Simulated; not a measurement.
# Si2NH8F: molecular dynamics (part 5 of 5)

The same run, continued: Si2NH8F; UKS PBE0-D4/6-31G. It belongs to a series of runs on one base structure; here: dynamics from the start.

Geometry of the input (Å):
```
Si -0.6148  -0.3580  -0.4741
F  1.2551  -0.3639  -1.1981
H  -0.8457  -1.0917  -1.7127
H  -2.0013  0.1263  -0.1873
Si 0.2155  -1.1180  1.5348
H  1.0720  0.8264  -1.2632
N  0.0411  1.6071  -0.9328
H  -0.0025  -0.1570  2.6257
H  -0.5019  -2.3421  1.9067
H  1.6442  -1.4358  1.5535
H  -0.4359  2.0661  -1.6901
H  0.1742  2.2406  -0.1626
```

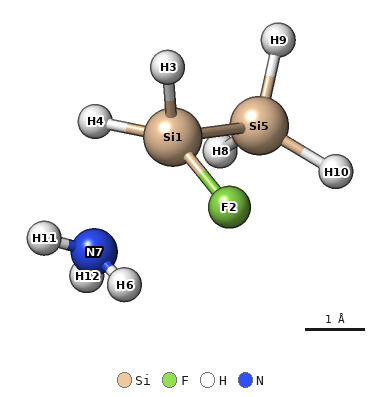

**Figure 1.** The geometry at step 133 of the log (ball-and-stick view, seen at a tilt; atoms are numbered from 1 in the order of the input).

**Trajectory as extended XYZ, continued**
```
12
Properties=species:S:1:pos:R:3:forces:R:3 step=116 time_fs=58.0 energy=-20077.73564 temperature=348.3
Si   -0.4579   -0.3972   -0.5193   -0.0180   0.4146  -0.2873
F     1.1707   -0.4701   -1.2431   -0.4297   0.5033   0.0732
H    -1.1034   -1.2383   -1.6047    0.0448  -0.1717   0.2049
H    -1.6506    0.4768   -0.1526   -0.4962  -0.4714   0.2405
Si    0.1907   -1.1532    1.6040   -0.9573   0.0619   0.2964
H     0.7803    1.6786   -1.4045    3.4053  -0.1894  -1.7681
N    -0.0352    1.8164   -0.9466   -0.1118  -2.3621   0.6667
H    -0.2045   -0.0806    2.6339    0.2683  -0.3106  -0.2845
H    -0.6073   -2.3881    2.0006    0.2117   0.1614  -0.0385
H     1.6363   -1.4243    1.6077    0.5259  -0.1438   0.2254
H    -0.7742    2.0475   -1.4910   -2.7705   0.8908  -2.2067
H    -0.0044    2.3281   -0.1454    0.3275   1.6171   2.8781
12
Properties=species:S:1:pos:R:3:forces:R:3 step=119 time_fs=59.5 energy=-20077.93553 temperature=498.9
Si   -0.4593   -0.4054   -0.5194    0.1086   0.9943   0.1749
F     1.1757   -0.4664   -1.2495   -0.6004   0.4576   0.0869
H    -1.1243   -1.2454   -1.5514   -0.0809  -0.4478  -0.1879
H    -1.6456    0.5076   -0.1542   -0.3591  -0.7002   0.2181
Si    0.1891   -1.1547    1.6082   -0.7430   0.1929  -0.0999
H     0.8679    1.6674   -1.4342   -1.0697   0.5600   0.4900
N    -0.0395    1.8260   -0.9468    2.8399  -2.2370  -1.7279
H    -0.1996   -0.1055    2.6242    0.1795   0.0059  -0.0192
H    -0.6055   -2.3590    1.9948   -0.0393  -0.2595   0.0753
H     1.6272   -1.4378    1.6187    0.6274  -0.1601   0.2097
H    -0.7997    2.0784   -1.5056   -1.1865   0.4526  -1.2771
H     0.0023    2.3607   -0.1416    0.3235   1.1413   2.0570
12
Properties=species:S:1:pos:R:3:forces:R:3 step=121 time_fs=60.5 energy=-20077.87278 temperature=451.6
Si   -0.4602   -0.4104   -0.5194    0.1990   1.3379   0.4227
F     1.1786   -0.4637   -1.2538   -0.7086   0.4262   0.0932
H    -1.1390   -1.2552   -1.5176   -0.1444  -0.5981  -0.3992
H    -1.6467    0.5201   -0.1527   -0.2622  -0.8055   0.1919
Si    0.1877   -1.1557    1.6110   -0.4214   0.2062  -0.3943
H     0.9198    1.6656   -1.4513   -2.5782   0.8306   1.1660
N    -0.0401    1.8305   -0.9481    2.6710  -0.8600  -1.7522
H    -0.1941   -0.1224    2.6172    0.1029   0.2536   0.1971
H    -0.6045   -2.3422    1.9917   -0.2089  -0.5311   0.1492
H     1.6284   -1.4487    1.6286    0.5388  -0.1414   0.1949
H    -0.8337    2.1051   -1.5323    0.6339  -0.0704  -0.0007
H     0.0107    2.3971   -0.1128    0.1781  -0.0479   0.1315
12
Properties=species:S:1:pos:R:3:forces:R:3 step=123 time_fs=61.5 energy=-20077.68058 temperature=306.2
Si   -0.4611   -0.4150   -0.5193    0.2605   1.5428   0.5684
F     1.1812   -0.4607   -1.2579   -0.8258   0.4001   0.1049
H    -1.1551   -1.2706   -1.4875   -0.1531  -0.6731  -0.5153
H    -1.6503    0.5249   -0.1493   -0.1672  -0.8568   0.1552
Si    0.1862   -1.1566    1.6137   -0.0400   0.1417  -0.6461
H     0.9476    1.6715   -1.4575   -3.0976   0.9148   1.3371
N    -0.0390    1.8343   -0.9507    2.1006   0.3405  -1.3036
H    -0.1875   -0.1369    2.6120    0.0288   0.4824   0.4006
H    -0.6054   -2.3303    1.9900   -0.3356  -0.7267   0.2008
H     1.6347   -1.4610    1.6403    0.3487  -0.1016   0.1756
H    -0.8620    2.1313   -1.5593    1.8685  -0.4482   0.9119
H     0.0207    2.4332   -0.0825    0.0121  -1.0160  -1.3896
12
Properties=species:S:1:pos:R:3:forces:R:3 step=126 time_fs=63.0 energy=-20077.62707 temperature=265.9
Si   -0.4622   -0.4209   -0.5187    0.2608   1.5110   0.5563
F     1.1842   -0.4559   -1.2641   -1.0205   0.3698   0.1370
H    -1.1817   -1.3056   -1.4516   -0.0239  -0.5943  -0.4765
H    -1.6584    0.5167   -0.1417   -0.0434  -0.8326   0.0873
Si    0.1839   -1.1578    1.6173    0.4343  -0.0766  -0.8075
H     0.9348    1.6967   -1.4436   -2.5400   0.7640   0.9527
N    -0.0346    1.8406   -0.9561    1.1097   1.3057  -0.4955
H    -0.1774   -0.1496    2.6118   -0.0405   0.6785   0.5764
H    -0.6129   -2.3258    1.9911   -0.3736  -0.7719   0.2069
H     1.6497   -1.4810    1.6609   -0.0228  -0.0203   0.1380
H    -0.8699    2.1621   -1.5825    2.4299  -0.6887   1.4011
H     0.0356    2.4678   -0.0635   -0.1700  -1.6445  -2.2761
12
Properties=species:S:1:pos:R:3:forces:R:3 step=128 time_fs=64.0 energy=-20077.82773 temperature=418.1
Si   -0.4628   -0.4241   -0.5181    0.2177   1.2873   0.4205
F     1.1856   -0.4524   -1.2681   -1.1532   0.3545   0.1663
H    -1.1999   -1.3362   -1.4334    0.1430  -0.4282  -0.3414
H    -1.6645    0.5013   -0.1354    0.0149  -0.7513   0.0396
Si    0.1825   -1.1587    1.6194    0.5893  -0.2509  -0.7186
H     0.8952    1.7227   -1.4225   -1.0759   0.4531   0.1844
N    -0.0307    1.8459   -0.9602    0.0422   1.4849   0.2622
H    -0.1710   -0.1503    2.6183   -0.0431   0.6595   0.5558
H    -0.6224   -2.3319    1.9943   -0.2876  -0.6238   0.1611
H     1.6600   -1.4947    1.6764   -0.2570   0.0341   0.1084
H    -0.8468    2.1747   -1.5818    2.0486  -0.6457   1.2046
H     0.0438    2.4721   -0.0770   -0.2390  -1.5736  -2.0429
12
Properties=species:S:1:pos:R:3:forces:R:3 step=131 time_fs=65.5 energy=-20077.98026 temperature=533.1
Si   -0.4636   -0.4282   -0.5169    0.1743   0.7800   0.1277
F     1.1866   -0.4468   -1.2740   -1.3287   0.3365   0.2125
H    -1.2240   -1.3890   -1.4117    0.4338  -0.0999  -0.0868
H    -1.6734    0.4651   -0.1254    0.0464  -0.5345  -0.0260
Si    0.1808   -1.1601    1.6220    0.5673  -0.4523  -0.3350
H     0.8251    1.7684   -1.3917    2.8567  -0.2484  -1.7626
N    -0.0251    1.8556   -0.9658   -2.1400   0.6553   1.8123
H    -0.1621   -0.1399    2.6376    0.0092   0.4200   0.3254
H    -0.6412   -2.3514    2.0017   -0.0542  -0.2321   0.0479
H     1.6702   -1.5145    1.7015   -0.5043   0.0971   0.0612
H    -0.7791    2.1829   -1.5616    0.1747  -0.1190  -0.0358
H     0.0517    2.4521   -0.1306   -0.2351  -0.6025  -0.3408
12
Properties=species:S:1:pos:R:3:forces:R:3 step=133 time_fs=66.5 energy=-20077.82640 temperature=417.8
Si   -0.4640   -0.4306   -0.5160    0.2023   0.4212  -0.0690
F     1.1865   -0.4429   -1.2778   -1.4125   0.3203   0.2382
H    -1.2353   -1.4259   -1.3987    0.6061   0.1127   0.0600
H    -1.6788    0.4343   -0.1190    0.0211  -0.3400  -0.0590
Si    0.1800   -1.1613    1.6236    0.4347  -0.5150  -0.0008
H     0.8062    1.7970   -1.3891    4.3040  -0.5196  -2.4307
N    -0.0230    1.8627   -0.9681   -1.8870  -1.0777   1.9130
H    -0.1562   -0.1276    2.6547    0.0598   0.1817   0.0962
H    -0.6547   -2.3678    2.0074    0.1147   0.0555  -0.0316
H     1.6713   -1.5266    1.7190   -0.5756   0.1197   0.0311
H    -0.7293    2.1863   -1.5469   -1.7473   0.5701  -1.4298
H     0.0542    2.4303   -0.1727   -0.1202   0.6712   1.6822
12
Properties=species:S:1:pos:R:3:forces:R:3 step=135 time_fs=67.5 energy=-20077.74902 temperature=359.7
Si   -0.4644   -0.4328   -0.5151    0.2885   0.1071  -0.2356
F     1.1856   -0.4389   -1.2815   -1.4625   0.2949   0.2562
H    -1.2408   -1.4618   -1.3851    0.7358   0.2871   0.1625
H    -1.6840    0.4002   -0.1131   -0.0412  -0.1267  -0.0790
Si    0.1792   -1.1626    1.6252    0.2545  -0.5191   0.3189
H     0.8265    1.8208   -1.4087    2.8025  -0.4744  -1.5630
N    -0.0220    1.8691   -0.9692    0.5736  -2.8479   0.3280
H    -0.1496   -0.1135    2.6727    0.1049  -0.0602  -0.1364
H    -0.6672   -2.3837    2.0128    0.2571   0.3072  -0.0980
H     1.6670   -1.5376    1.7368   -0.5657   0.1235   0.0050
H    -0.6958    2.1951   -1.5455   -2.9819   1.0899  -2.3733
H     0.0556    2.4148   -0.1988    0.0346   1.8186   3.4146
12
Properties=species:S:1:pos:R:3:forces:R:3 step=138 time_fs=69.0 energy=-20077.95085 temperature=511.0
Si   -0.4648   -0.4361   -0.5140    0.5064  -0.2314  -0.3970
F     1.1829   -0.4325   -1.2867   -1.4826   0.2477   0.2694
H    -1.2357   -1.5100   -1.3616    0.8309   0.4480   0.2220
H    -1.6928    0.3475   -0.1058   -0.1707   0.1847  -0.0915
Si    0.1783   -1.1650    1.6279   -0.0461  -0.4347   0.6740
H     0.8985    1.8486   -1.4613   -0.8583  -0.2637   0.5443
N    -0.0195    1.8750   -0.9708    2.6635  -2.0217  -1.8995
H    -0.1379   -0.0941    2.6967    0.1413  -0.3501  -0.4140
H    -0.6810   -2.4014    2.0190    0.3841   0.5608  -0.1582
H     1.6507   -1.5520    1.7635   -0.4058   0.0930  -0.0235
H    -0.6957    2.2266   -1.5833   -1.5595   0.5307  -1.0715
H     0.0582    2.4231   -0.1788   -0.0031   1.2368   2.3454
12
Properties=species:S:1:pos:R:3:forces:R:3 step=140 time_fs=70.0 energy=-20077.94556 temperature=507.3
Si   -0.4648   -0.4384   -0.5135    0.6721  -0.3663  -0.4280
F     1.1801   -0.4281   -1.2900   -1.4702   0.2246   0.2711
H    -1.2224   -1.5371   -1.3434    0.8256   0.4812   0.2021
H    -1.7006    0.3141   -0.1019   -0.2419   0.3590  -0.1017
Si    0.1776   -1.1667    1.6299   -0.2396  -0.3300   0.7985
H     0.9414    1.8636   -1.4928   -2.1709  -0.1767   1.3596
N    -0.0157    1.8772   -0.9733    2.3248  -0.1370  -2.0044
H    -0.1284   -0.0850    2.7081    0.1403  -0.4674  -0.5250
H    -0.6857   -2.4069    2.0213    0.4012   0.6323  -0.1696
H     1.6347   -1.5604    1.7811   -0.2184   0.0507  -0.0350
H    -0.7170    2.2549   -1.6236    0.1304  -0.2095   0.5110
H     0.0600    2.4447   -0.1353   -0.1534  -0.0609   0.1215
12
Properties=species:S:1:pos:R:3:forces:R:3 step=143 time_fs=71.5 energy=-20077.69426 temperature=317.6
Si   -0.4645   -0.4421   -0.5129    0.8800  -0.4262  -0.3403
F     1.1746   -0.4212   -1.2948   -1.4238   0.2153   0.2643
H    -1.1880   -1.5691   -1.3127    0.7190   0.4164   0.0940
H    -1.7166    0.2708   -0.0981   -0.2613   0.5288  -0.1418
Si    0.1765   -1.1695    1.6335   -0.4667  -0.1186   0.8087
H     0.9661    1.8831   -1.5151   -2.5930  -0.1354   1.7132
N    -0.0071    1.8804   -0.9796    1.2869   1.6445  -1.4142
H    -0.1117   -0.0798    2.7157    0.1030  -0.5150  -0.5661
H    -0.6858   -2.4038    2.0218    0.3226   0.5885  -0.1449
H     1.6075   -1.5723    1.8068    0.1275  -0.0334  -0.0445
H    -0.7436    2.2924   -1.6720    1.5571  -0.8745   1.9025
H     0.0598    2.4735   -0.0724   -0.2513  -1.2904  -2.1309
12
Properties=species:S:1:pos:R:3:forces:R:3 step=145 time_fs=72.5 energy=-20077.68148 temperature=308.0
Si   -0.4638   -0.4447   -0.5126    0.9727  -0.3620  -0.1997
F     1.1700   -0.4166   -1.2978   -1.3755   0.2224   0.2544
H    -1.1563   -1.5854   -1.2909    0.5876   0.2983  -0.0215
H    -1.7303    0.2481   -0.0972   -0.1993   0.5693  -0.1893
Si    0.1756   -1.1715    1.6362   -0.5308   0.0417   0.7049
H     0.9521    1.8944   -1.5099   -2.0336  -0.1602   1.4678
N    -0.0002    1.8838   -0.9850    0.4305   2.0394  -0.8430
H    -0.0993   -0.0824    2.7141    0.0580  -0.4601  -0.5087
H    -0.6819   -2.3947    2.0204    0.2030   0.4612  -0.1018
H     1.5905   -1.5805    1.8234    0.3488  -0.0897  -0.0507
H    -0.7446    2.3077   -1.6834    1.7678  -1.0151   2.1328
H     0.0568    2.4788   -0.0531   -0.2292  -1.5453  -2.6451
12
Properties=species:S:1:pos:R:3:forces:R:3 step=148 time_fs=74.0 energy=-20077.94760 temperature=509.7
Si   -0.4623   -0.4489   -0.5124    1.0464  -0.1374   0.0872
F     1.1618   -0.4093   -1.3020   -1.2757   0.2439   0.2329
H    -1.0987   -1.6051   -1.2591    0.3233   0.0302  -0.2329
H    -1.7542    0.2241   -0.0994   -0.0126   0.5353  -0.2844
Si    0.1738   -1.1744    1.6407   -0.4149   0.2623   0.4131
H     0.8994    1.9083   -1.4782    0.3743  -0.2595   0.2168
N     0.0105    1.8915   -0.9941   -1.5156   1.6866   0.5326
H    -0.0799   -0.0942    2.7029   -0.0315  -0.2540  -0.3011
H    -0.6730   -2.3733    2.0166   -0.0600   0.1461  -0.0038
H     1.5716   -1.5945    1.8474    0.5610  -0.1442  -0.0733
H    -0.7155    2.3129   -1.6632    1.1352  -0.8177   1.5678
H     0.0484    2.4596   -0.0707   -0.1298  -1.2915  -2.1550
12
Properties=species:S:1:pos:R:3:forces:R:3 step=150 time_fs=75.0 energy=-20078.02767 temperature=570.0
Si   -0.4608   -0.4517   -0.5122    1.0556   0.0469   0.2851
F     1.1555   -0.4043   -1.3047   -1.1882   0.2617   0.2139
H    -1.0561   -1.6174   -1.2404    0.1295  -0.1738  -0.3711
H    -1.7705    0.2146   -0.1041    0.1438   0.4701  -0.3529
Si    0.1725   -1.1762    1.6439   -0.1823   0.3577   0.1603
H     0.8653    1.9145   -1.4527    2.7359  -0.3510  -1.0389
N     0.0165    1.8982   -0.9998   -2.8259   0.5945   1.5757
H    -0.0672   -0.1054    2.6916   -0.0984  -0.0480  -0.0958
H    -0.6674   -2.3569    2.0138   -0.2649  -0.1111   0.0733
H     1.5655   -1.6055    1.8625    0.5774  -0.1461  -0.1037
H    -0.6818    2.3064   -1.6303   -0.0477  -0.2972   0.4488
H     0.0410    2.4310   -0.1087   -0.0348  -0.6038  -0.7947
```

**Key numbers**

- outcome: finished
- mean temperature over the second half: 413 K
- trajectory: 150 steps, 75 fs
- ensemble: nve
- temperature in the input: 100.0 K
- time step: 0.5 fs
- potential energy (last step): −20078.0277 eV
- mean-field energy (last step): −20077.8399 eV
- largest force (length of the vector) (last step): 3.290 eV/Å
- wall time: 19 min
- peak memory: 0.19 GiB

So short a trajectory is not equilibrated.

Hardware used: one thread of Arm Neoverse N1. The host was shared with other jobs. The program was a development build.
